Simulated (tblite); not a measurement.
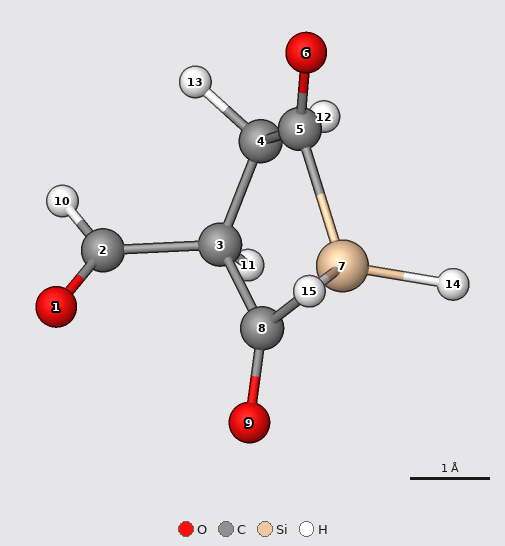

The structure as given in the input (ball-and-stick view, seen at a tilt; atoms are numbered from 1 in the order of the input). Bond lengths as drawn: C–C 1.44 to 1.49 Å, C–H 1.11 to 1.13 Å, C–O 1.20 to 1.22 Å, C–Si 1.83 to 1.88 Å and H–Si 1.45 to 1.46 Å.

**Geometry relaxation of C5H6O3Si (part 1 of 2)**

- system: C5H6O3Si
- method: GFN2-xTB geometry optimisation, gas phase (tblite 0.8.0)

It belongs to a series of runs on one base structure; here: H on C replaced by CHO.

Input file
```
{"job": {"kind": "relax", "xc": "GFN2-xTB", "basis": "xTB"}, "charge": 0, "multiplicity": 1}
O      1.747800     1.959400     0.088500
C      1.899300     0.771000     0.136000
C      0.813800    -0.111900    -0.381900
C      0.244100    -0.999100     0.604500
C     -1.104700    -0.615400     1.069300
O     -1.687500    -0.809700     2.118500
Si    -1.826400     0.312600    -0.396700
C     -0.186700     0.653900    -1.135700
O     -0.009000     1.377100    -2.091400
H      2.804600     0.303300     0.566400
H      1.330500    -0.756400    -1.150500
H      0.215700    -2.056000     0.250800
H      0.880800    -0.978700     1.529600
H     -2.588700    -0.551700    -1.277400
H     -2.538100     1.509700     0.048100
```

The first line tells a small driver script what to run in tblite; the rest is the geometry in Å.

Launch command:
```bash
OMP_NUM_THREADS=1 python <driver script> task.json out
```

What the program printed
```
step      E/eV     max force
  0    -750.62468    4.348
  1    -751.02573    1.986
  2    -751.11759    1.515
  3    -751.21411    0.776
  4    -751.27467    0.458
  5    -751.29182    0.722
  6    -751.30473    0.317
  7    -751.31201    0.213
  8    -751.31805    0.197
  9    -751.32169    0.177
 10    -751.32594    0.225
 11    -751.32858    0.197
 12    -751.33119    0.185
 13    -751.33507    0.132
 14    -751.33757    0.124
 15    -751.33954    0.090
 16    -751.34070    0.073
 17    -751.34182    0.074
 18    -751.34297    0.081
 19    -751.34409    0.099
 20    -751.34507    0.089
 21    -751.34607    0.073
 22    -751.34722    0.093
 23    -751.34853    0.098
 24    -751.34994    0.095
 25    -751.35142    0.113
 26    -751.35315    0.130
 27    -751.35531    0.135
 28    -751.35791    0.121
 29    -751.36079    0.160
 30    -751.36390    0.146
 31    -751.36720    0.168
 32    -751.37042    0.166
 33    -751.37336    0.126
 34    -751.37629    0.122
 35    -751.38000    0.155
 36    -751.38558    0.257
 37    -751.38698    0.755
 38    -751.39982    0.241
 39    -751.40893    0.236
 40    -751.42788    0.631
 41    -751.43584    0.392
 42    -751.45077    0.312
 43    -751.47234    0.920
 44    -751.48576    0.766
 45    -751.50078    0.587
 46    -751.51340    0.571
 47    -751.52238    0.405
 48    -751.52781    0.763
 49    -751.53798    0.416
 50    -751.54379    0.225
 51    -751.55418    0.301
 52    -751.56007    0.243
 53    -751.56729    0.205
 54    -751.57297    0.183
 55    -751.57739    0.165
 56    -751.58209    0.221
 57    -751.58749    0.259
 58    -751.59372    0.269
 59    -751.60003    0.251
 60    -751.60688    0.223
 61    -751.61129    0.163
 62    -751.61570    0.149
 63    -751.61894    0.168
 64    -751.62211    0.191
 65    -751.62550    0.303
 66    -751.62904    0.146
 67    -751.63287    0.133
 68    -751.63566    0.147
 69    -751.63762    0.119
 70    -751.63991    0.174
 71    -751.64207    0.130
 72    -751.64430    0.106
 73    -751.64662    0.112
 74    -751.64889    0.137
 75    -751.65057    0.146
 76    -751.65189    0.130
 77    -751.65264    0.069
 78    -751.65297    0.029
 79    -751.65307    0.027
 80    -751.65326    0.026
 81    -751.65337    0.026
 82    -751.65347    0.034
 83    -751.65355    0.035
 84    -751.65363    0.034
 85    -751.65372    0.027
 86    -751.65381    0.028
 87    -751.65391    0.026
 88    -751.65403    0.036
 89    -751.65420    0.045
 90    -751.65437    0.046
 91    -751.65449    0.039
 92    -751.65455    0.026
 93    -751.65460    0.021
 94    -751.65466    0.021
 95    -751.65471    0.024
 96    -751.65476    0.028
 97    -751.65481    0.024
 98    -751.65485    0.026
 99    -751.65491    0.024
100    -751.65495    0.016
101    -751.65497    0.017
102    -751.65500    0.015
103    -751.65503    0.017
104    -751.65507    0.016
105    -751.65510    0.010
```

Trajectory as extended XYZ (Å, eV, eV/Å), 32 of the 106 frames kept, from step=0 to step=105
```
15
Properties=species:S:1:pos:R:3:forces:R:3 step=0 energy=-750.62468
O     1.7478    1.9594    0.0885    0.7640   0.1500   0.3870
C     1.8993    0.7710    0.1360   -0.2580   1.2910   0.1160
C     0.8138   -0.1119   -0.3819    2.5480  -0.7930  -2.6470
C     0.2441   -0.9991    0.6045    0.7180  -2.5160   3.4730
C    -1.1047   -0.6154    1.0693   -1.8810   0.3190   0.2180
O    -1.6875   -0.8097    2.1185    1.1470  -0.3230  -0.3590
Si   -1.8264    0.3126   -0.3967   -2.7100   0.7140   0.2980
C    -0.1867    0.6539   -1.1357   -0.3820   1.2480  -1.4940
O    -0.0090    1.3771   -2.0914    0.6250  -0.2620   0.1660
H     2.8046    0.3033    0.5664   -0.1430  -0.0910  -0.0450
H     1.3305   -0.7564   -1.1505   -0.0840   0.4270   0.2430
H     0.2157   -2.0560    0.2508   -0.1450   0.5130   0.3470
H     0.8808   -0.9787    1.5296   -0.0970  -0.4350  -0.4870
H    -2.5887   -0.5517   -1.2774   -0.1140  -0.1640  -0.0930
H    -2.5381    1.5097    0.0481    0.0110  -0.0800  -0.1260
15
Properties=species:S:1:pos:R:3:forces:R:3 step=3 energy=-751.21411
O     1.7775    1.9888    0.1089    0.2960  -0.0070   0.2730
C     1.8974    0.7999    0.1350   -0.0190   0.3180  -0.1250
C     0.8627   -0.1433   -0.4277   -0.2860   0.0940  -0.0150
C     0.2619   -1.0426    0.6698    0.0540   0.3920  -0.2080
C    -1.1479   -0.6096    1.0565   -0.0360  -0.2530   0.3490
O    -1.6571   -0.8266    2.1313    0.4010  -0.0660  -0.2540
Si   -1.9113    0.3359   -0.3942   -0.1260   0.0490  -0.1930
C    -0.2077    0.6730   -1.1623    0.0310   0.1380  -0.4750
O     0.0221    1.3856   -2.1103    0.1760  -0.3600   0.3860
H     2.7947    0.3021    0.5653   -0.1680   0.0500  -0.0060
H     1.3481   -0.7630   -1.1681    0.3560  -0.2010  -0.3200
H     0.2087   -2.0521    0.2677   -0.1000  -0.1930   0.2970
H     0.8967   -1.0011    1.5433    0.1770  -0.3350   0.3390
H    -2.5995   -0.5633   -1.2860   -0.2880  -0.2250  -0.2000
H    -2.5507    1.5244    0.0489   -0.4680   0.6000   0.1520
15
Properties=species:S:1:pos:R:3:forces:R:3 step=7 energy=-751.31201
O     1.8104    2.0087    0.1408   -0.0320  -0.0850   0.0280
C     1.8942    0.8180    0.1232   -0.0140   0.0760   0.0310
C     0.8610   -0.1433   -0.4483    0.0570  -0.0510   0.0980
C     0.2769   -1.0295    0.6698    0.0310  -0.0030  -0.0380
C    -1.1427   -0.6168    1.0534    0.0930   0.1670  -0.0950
O    -1.6209   -0.8461    2.1348    0.0850  -0.0700  -0.0460
Si   -1.9474    0.3535   -0.4056   -0.0080   0.0290   0.0440
C    -0.2172    0.6606   -1.1819    0.0010  -0.0580  -0.0250
O     0.0545    1.3753   -2.1103   -0.0080  -0.0460  -0.0370
H     2.7727    0.3041    0.5631   -0.0420  -0.0910  -0.0100
H     1.3797   -0.7692   -1.1882    0.0180   0.1370   0.0840
H     0.1972   -2.0593    0.3090   -0.0150  -0.0020   0.0770
H     0.9087   -1.0391    1.5649   -0.0350  -0.0070  -0.1140
H    -2.6333   -0.5827   -1.3032   -0.0730   0.1300   0.1170
H    -2.5981    1.5739    0.0566   -0.0580  -0.1260  -0.1140
15
Properties=species:S:1:pos:R:3:forces:R:3 step=10 energy=-751.32594
O     1.8105    2.0088    0.1516   -0.0130   0.0190   0.0280
C     1.8916    0.8196    0.1271   -0.0120   0.0140   0.0860
C     0.8641   -0.1413   -0.4435   -0.0250   0.0210  -0.0540
C     0.2822   -1.0265    0.6618   -0.0270  -0.0250   0.0170
C    -1.1252   -0.5977    1.0459   -0.0990  -0.0870   0.1820
O    -1.6006   -0.8584    2.1238    0.0370   0.0460  -0.1020
Si   -1.9475    0.3604   -0.4036    0.0470   0.0030  -0.0270
C    -0.2167    0.6478   -1.1875   -0.0190   0.0400   0.0530
O     0.0586    1.3626   -2.1137    0.0000  -0.0020  -0.1420
H     2.7625    0.2912    0.5617    0.0370  -0.0380   0.0300
H     1.3911   -0.7506   -1.1798    0.1240  -0.0490  -0.0860
H     0.1918   -2.0618    0.3282   -0.0260  -0.0530  -0.1020
H     0.9065   -1.0470    1.5538    0.1170   0.0590   0.0900
H    -2.6537   -0.5671   -1.2887   -0.0730   0.0580   0.0860
H    -2.6197    1.5678    0.0411   -0.0670  -0.0050  -0.0580
15
Properties=species:S:1:pos:R:3:forces:R:3 step=14 energy=-751.33757
O     1.8087    2.0100    0.1695    0.0030  -0.0930   0.0810
C     1.8875    0.8201    0.1436    0.0210  -0.0130  -0.0650
C     0.8680   -0.1409   -0.4500    0.0660  -0.0280   0.0180
C     0.2882   -1.0313    0.6605    0.0380   0.0150  -0.0280
C    -1.1189   -0.5958    1.0496    0.0140  -0.0450   0.0170
O    -1.5922   -0.8640    2.1239   -0.0450   0.0340   0.0220
Si   -1.9394    0.3691   -0.4018   -0.0210   0.0170   0.0690
C    -0.2128    0.6516   -1.1938    0.0280  -0.0860   0.0030
O     0.0576    1.3446   -2.1380    0.0020   0.0030  -0.0860
H     2.7589    0.2774    0.5679   -0.0310   0.0750   0.0490
H     1.4210   -0.7405   -1.1853   -0.0420   0.0400   0.0510
H     0.1840   -2.0685    0.3226    0.0510   0.0820  -0.0220
H     0.9237   -1.0415    1.5538   -0.0410  -0.0200  -0.1150
H    -2.6877   -0.5450   -1.2602   -0.0340  -0.0200   0.0160
H    -2.6510    1.5627    0.0159   -0.0090   0.0370  -0.0090
15
Properties=species:S:1:pos:R:3:forces:R:3 step=17 energy=-751.34182
O     1.8071    2.0048    0.1872   -0.0260   0.0420   0.0370
C     1.8883    0.8164    0.1460    0.0130   0.0180   0.0370
C     0.8736   -0.1408   -0.4525   -0.0340   0.0250  -0.0090
C     0.2924   -1.0306    0.6559   -0.0510   0.0250  -0.0150
C    -1.1146   -0.5983    1.0525   -0.0340   0.0580  -0.0130
O    -1.5923   -0.8632    2.1261    0.0400   0.0030  -0.0240
Si   -1.9367    0.3741   -0.3950   -0.0290  -0.0060  -0.0170
C    -0.2081    0.6465   -1.2003   -0.0460  -0.0130  -0.0330
O     0.0560    1.3312   -2.1539   -0.0080  -0.0720   0.0150
H     2.7555    0.2782    0.5773    0.0360  -0.0060   0.0450
H     1.4316   -0.7337   -1.1839   -0.0060  -0.0520  -0.0260
H     0.1867   -2.0641    0.3162    0.0430  -0.0070  -0.0470
H     0.9291   -1.0417    1.5431    0.0320  -0.0340   0.0030
H    -2.7068   -0.5364   -1.2440    0.0250  -0.0020   0.0370
H    -2.6662    1.5654    0.0033    0.0460   0.0230   0.0100
15
Properties=species:S:1:pos:R:3:forces:R:3 step=20 energy=-751.34507
O     1.8019    2.0044    0.2078   -0.0230   0.0350   0.0060
C     1.8906    0.8170    0.1522   -0.0530   0.0120   0.0710
C     0.8758   -0.1386   -0.4555    0.0060   0.0090  -0.0100
C     0.2903   -1.0271    0.6505    0.0430  -0.0330   0.0010
C    -1.1158   -0.5931    1.0521    0.0560   0.0120  -0.0130
O    -1.5889   -0.8607    2.1266    0.0180   0.0000   0.0090
Si   -1.9400    0.3780   -0.3913    0.0370   0.0320  -0.0490
C    -0.2113    0.6377   -1.2078    0.0090   0.0180   0.0210
O     0.0531    1.3121   -2.1680   -0.0400  -0.0350  -0.0360
H     2.7573    0.2811    0.5922   -0.0180  -0.0120  -0.0200
H     1.4350   -0.7361   -1.1849   -0.0230  -0.0050   0.0070
H     0.1967   -2.0589    0.3023   -0.0380  -0.0160  -0.0260
H     0.9355   -1.0475    1.5323   -0.0170  -0.0070   0.0250
H    -2.7167   -0.5332   -1.2273   -0.0090  -0.0450  -0.0060
H    -2.6678    1.5730   -0.0031    0.0520   0.0360   0.0210
15
Properties=species:S:1:pos:R:3:forces:R:3 step=24 energy=-751.34994
O     1.7851    2.0095    0.2444   -0.0420  -0.0430   0.0340
C     1.8805    0.8225    0.1766    0.0070   0.0110  -0.0940
C     0.8808   -0.1328   -0.4579   -0.0030  -0.0030   0.0240
C     0.2966   -1.0301    0.6407   -0.0210   0.0000   0.0030
C    -1.1035   -0.5828    1.0496   -0.0230  -0.0480  -0.0060
O    -1.5745   -0.8551    2.1242    0.0230   0.0300  -0.0100
Si   -1.9366    0.3897   -0.3946   -0.0130  -0.0520   0.0720
C    -0.2117    0.6292   -1.2167    0.0150   0.0100  -0.0460
O     0.0380    1.2717   -2.2025    0.0240  -0.0060  -0.0320
H     2.7507    0.2831    0.6095   -0.0630   0.0310  -0.0070
H     1.4366   -0.7372   -1.1840    0.0550   0.0770   0.0080
H     0.1991   -2.0558    0.2749   -0.0620  -0.0010   0.0270
H     0.9411   -1.0602    1.5227   -0.0090  -0.0320   0.0080
H    -2.7333   -0.5381   -1.2005    0.0410   0.0220   0.0160
H    -2.6533    1.5942   -0.0083    0.0710   0.0020   0.0020
15
Properties=species:S:1:pos:R:3:forces:R:3 step=27 energy=-751.35531
O     1.7577    2.0121    0.2885   -0.0660   0.0520  -0.0230
C     1.8672    0.8291    0.1885   -0.0300   0.0220   0.0340
C     0.8846   -0.1267   -0.4589   -0.0710   0.0070  -0.1020
C     0.3020   -1.0348    0.6308   -0.0580   0.0180  -0.0120
C    -1.0907   -0.5802    1.0444   -0.0590   0.0130   0.0380
O    -1.5550   -0.8442    2.1233   -0.0230  -0.0050   0.0820
Si   -1.9322    0.3945   -0.3883    0.0380   0.0010  -0.0240
C    -0.2103    0.6211   -1.2324   -0.0810  -0.0350  -0.0400
O     0.0260    1.2272   -2.2452    0.0550  -0.0460   0.0800
H     2.7311    0.2905    0.6241    0.0690  -0.0190   0.0100
H     1.4484   -0.7229   -1.1811    0.1230   0.0190  -0.0510
H     0.1868   -2.0536    0.2521   -0.0170  -0.0140   0.0150
H     0.9428   -1.0813    1.5149    0.0180  -0.0340  -0.0260
H    -2.7424   -0.5423   -1.1716    0.0410   0.0550   0.0130
H    -2.6204    1.6194   -0.0108    0.0610  -0.0340   0.0060
15
Properties=species:S:1:pos:R:3:forces:R:3 step=30 energy=-751.36390
O     1.6976    2.0187    0.3597   -0.0430  -0.0140  -0.0620
C     1.8389    0.8435    0.2143   -0.0960  -0.0090   0.1090
C     0.8842   -0.1186   -0.4724    0.0860  -0.0710   0.0220
C     0.3017   -1.0408    0.6105    0.0100  -0.0360  -0.0180
C    -1.0789   -0.5738    1.0460    0.0250   0.0650   0.0950
O    -1.5274   -0.8250    2.1345   -0.0300  -0.0200   0.0690
Si   -1.9175    0.4029   -0.3785    0.0130   0.0660  -0.0660
C    -0.2175    0.5976   -1.2641    0.0770  -0.1020   0.0250
O     0.0139    1.1466   -2.3096   -0.0080   0.0130   0.0500
H     2.7068    0.3025    0.6499   -0.0040   0.0730  -0.0620
H     1.4902   -0.6915   -1.1829    0.0270  -0.0030  -0.0030
H     0.1632   -2.0505    0.2141    0.0030  -0.0010  -0.0110
H     0.9484   -1.1207    1.4912    0.0020   0.0020  -0.1160
H    -2.7531   -0.5367   -1.1182   -0.0500  -0.0010  -0.0710
H    -2.5547    1.6537   -0.0164   -0.0130   0.0390   0.0410
15
Properties=species:S:1:pos:R:3:forces:R:3 step=34 energy=-751.37629
O     1.5974    2.0246    0.4396   -0.1200  -0.0180  -0.0130
C     1.7822    0.8602    0.2628    0.0400   0.0140  -0.1140
C     0.8958   -0.1213   -0.4828   -0.0360  -0.0310   0.0190
C     0.2980   -1.0563    0.5794    0.0120  -0.0330   0.0230
C    -1.0580   -0.5493    1.0633    0.0210  -0.0240  -0.0790
O    -1.4913   -0.8005    2.1586    0.0640   0.0460  -0.0710
Si   -1.8953    0.4226   -0.3749   -0.0280  -0.0050   0.0690
C    -0.2111    0.5453   -1.3006   -0.0230   0.0390   0.0670
O    -0.0018    1.0380   -2.3787    0.0500  -0.0050   0.0110
H     2.6727    0.3393    0.6720    0.0160   0.0840   0.0460
H     1.5529   -0.6512   -1.1815    0.0090  -0.0940   0.0780
H     0.1269   -2.0497    0.1599   -0.0550  -0.0260  -0.0450
H     0.9599   -1.1773    1.4371    0.1000  -0.0390   0.0440
H    -2.7716   -0.5250   -1.0642   -0.0210   0.0860  -0.0320
H    -2.4612    1.7087   -0.0119   -0.0320   0.0070  -0.0030
15
Properties=species:S:1:pos:R:3:forces:R:3 step=37 energy=-751.38698
O     1.4036    2.0239    0.5256   -0.0580  -0.5000  -0.1860
C     1.6995    0.8847    0.2957   -0.1490   0.5090   0.1560
C     0.9140   -0.1494   -0.4851   -0.0410   0.2310  -0.2750
C     0.2977   -1.0986    0.5465    0.1110  -0.0540  -0.0100
C    -1.0202   -0.5227    1.0737    0.1220  -0.2130  -0.0770
O    -1.4266   -0.7494    2.1833    0.0430   0.0670   0.0020
Si   -1.8732    0.4512   -0.3534    0.1440   0.1170  -0.1240
C    -0.1931    0.4763   -1.3286   -0.1770   0.2960  -0.5440
O    -0.0042    0.8957   -2.4513   -0.0170  -0.2800   0.7010
H     2.6247    0.4404    0.6998    0.1700   0.0220   0.0740
H     1.6467   -0.6248   -1.1511   -0.1350  -0.1790   0.1100
H     0.0477   -2.0587    0.0744    0.0650   0.1390   0.1220
H     1.0046   -1.2729    1.3629   -0.1470  -0.1650   0.0240
H    -2.7973   -0.4815   -1.0244    0.0760   0.2430   0.0990
H    -2.3283    1.7938    0.0101   -0.0050  -0.2340  -0.0720
15
Properties=species:S:1:pos:R:3:forces:R:3 step=41 energy=-751.43584
O     1.2304    2.0061    0.5512    0.0160  -0.0600   0.0500
C     1.6431    0.9093    0.3211   -0.0410  -0.1400  -0.1030
C     0.9235   -0.1572   -0.4921    0.1760  -0.0750   0.1620
C     0.3132   -1.1314    0.5215   -0.0610   0.0520   0.0620
C    -0.9751   -0.5276    1.0657   -0.1080   0.0430   0.0950
O    -1.3733   -0.6994    2.1888    0.1070  -0.0470   0.0180
Si   -1.8336    0.4778   -0.3408    0.0100  -0.0730  -0.0170
C    -0.1974    0.4442   -1.3444    0.3670   0.0060  -0.1370
O     0.0036    0.8060   -2.4744   -0.0730   0.0280  -0.0430
H     2.6162    0.5360    0.7271   -0.2400   0.1960  -0.0900
H     1.6826   -0.6576   -1.1046   -0.1150   0.0420  -0.1040
H     0.0060   -2.0563    0.0214    0.1400   0.0110   0.0310
H     1.0268   -1.3636    1.3162   -0.1370  -0.1160   0.0160
H    -2.8130   -0.3950   -0.9940   -0.0030   0.1010   0.0310
H    -2.2573    1.8168    0.0156   -0.0370   0.0300   0.0290
15
Properties=species:S:1:pos:R:3:forces:R:3 step=44 energy=-751.48576
O     0.9391    1.9553    0.6243   -0.1650  -0.1850  -0.0060
C     1.5115    0.9369    0.3591    0.1840   0.1860  -0.0310
C     0.9672   -0.1835   -0.4845   -0.2310  -0.1510  -0.2080
C     0.3171   -1.1817    0.4826   -0.0700  -0.0550   0.0550
C    -0.9154   -0.5133    1.0801    0.0180   0.0870  -0.0360
O    -1.2600   -0.6289    2.2257    0.0340  -0.0840   0.0630
Si   -1.7537    0.5150   -0.3246    0.1490   0.2180   0.0040
C    -0.1401    0.3613   -1.3946   -0.4180   0.0260   0.6410
O     0.0072    0.6325   -2.5495    0.2650   0.0120  -0.4180
H     2.5275    0.7328    0.7474    0.0230   0.0300   0.0140
H     1.7649   -0.6548   -1.0567    0.1600  -0.0030  -0.0780
H    -0.0624   -2.0508   -0.0604    0.0530  -0.0210  -0.1460
H     1.0310   -1.5463    1.2206   -0.0450   0.0810   0.1870
H    -2.8388   -0.2498   -0.9300   -0.0320  -0.0330  -0.0200
H    -2.0996    1.8834    0.0383    0.0740  -0.1080  -0.0200
15
Properties=species:S:1:pos:R:3:forces:R:3 step=47 energy=-751.52238
O     0.7488    1.9021    0.6190   -0.0160  -0.2780   0.0190
C     1.4409    0.9559    0.3551   -0.0830  -0.0220  -0.0650
C     0.9762   -0.2186   -0.4808    0.0800   0.0560   0.1050
C     0.3092   -1.2250    0.4732    0.0500   0.0000  -0.0450
C    -0.8879   -0.5122    1.0914    0.0600   0.0370   0.0330
O    -1.1978   -0.5881    2.2509    0.0080  -0.0830  -0.0480
Si   -1.6984    0.5419   -0.3120   -0.0910   0.1170   0.1170
C    -0.1259    0.3320   -1.3910    0.0850  -0.0440  -0.3940
O     0.0380    0.5589   -2.5628    0.0280  -0.0820   0.2910
H     2.4738    0.8767    0.7372    0.0240   0.0300  -0.0610
H     1.8141   -0.6647   -1.0271   -0.0700   0.0590   0.0030
H    -0.1086   -2.0532   -0.1063    0.0640  -0.0310  -0.0730
H     1.0219   -1.6443    1.1902   -0.1510   0.1710   0.0800
H    -2.8241   -0.1588   -0.9305    0.0180  -0.0440   0.0210
H    -1.9847    1.9054    0.0715   -0.0060   0.1140   0.0160
15
Properties=species:S:1:pos:R:3:forces:R:3 step=51 energy=-751.55418
O     0.6083    1.8263    0.6530    0.1010  -0.2790   0.0500
C     1.3870    0.9530    0.3622   -0.0690   0.1210   0.0060
C     0.9925   -0.2306   -0.4756    0.0360  -0.0270  -0.0260
C     0.3076   -1.2473    0.4509   -0.0580   0.0060  -0.0140
C    -0.8548   -0.5008    1.0947   -0.1540  -0.0370  -0.0410
O    -1.1435   -0.5780    2.2603    0.0340  -0.0620  -0.1200
Si   -1.6618    0.5826   -0.2908    0.0200   0.0040  -0.0650
C    -0.1119    0.2925   -1.4144    0.0010   0.0710   0.0940
O     0.0618    0.4739   -2.5874   -0.0280  -0.0600   0.0740
H     2.4307    0.9792    0.7261   -0.0480   0.0080  -0.1290
H     1.8419   -0.6585   -1.0116    0.0360   0.0070   0.0040
H    -0.1152   -2.0516   -0.1639    0.0420   0.0490   0.0950
H     0.9871   -1.6876    1.1825    0.0110   0.0900   0.0120
H    -2.8207   -0.0991   -0.8929    0.1300   0.0200   0.0840
H    -1.9135    1.9541    0.0848   -0.0550   0.0900  -0.0240
```

Time and hardware: the GFN2-xTB geometry optimisation behind this (15 atoms in its input) took 0.96 s on one thread of Intel Xeon at 2.7 GHz, with a peak memory of 0.18 GiB. The host was shared with other jobs.
